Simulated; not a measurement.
# Density of states of glassy 67SiO₂-6Al₂O₃-28SrO (mol %)

Glassy 67SiO₂-6Al₂O₃-28SrO (mol %). The cell has 102 atoms. It was melted and quenched with a classical force field, then relaxed with the functional used here. Calculated with the RPBE functional (a plane-wave cutoff of 420 eV and the Γ point alone). The curves show what each element contributes.

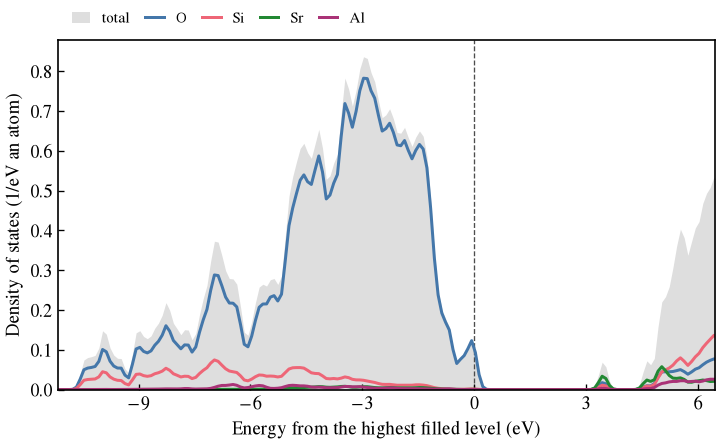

Filled and empty levels are 3.5 eV apart. Only the Γ point was run; other k-points may narrow this a little. The uppermost 1.5 eV of filled states are almost all O p. Above the gap the curves fall short of the total, since atomic orbitals describe the empty states only in part. The lone peak at 3.5 eV is a single level: the Γ point catches only the bottom of that band, and more k-points would fill the empty stretch above it. Gaps from RPBE are as a rule too small. Another cell of the same composition would give somewhat different levels, above all at the edges of the gap, where single levels can stand apart from the rest.

The run (SCF and DOS, RPBE, Sr5Al2Si12O32, 102 atoms, k-mesh 1×1×1, cutoff 420 eV) took 26 s on 4 threads of Intel Xeon Platinum 8488C (Sapphire Rapids), shared host.
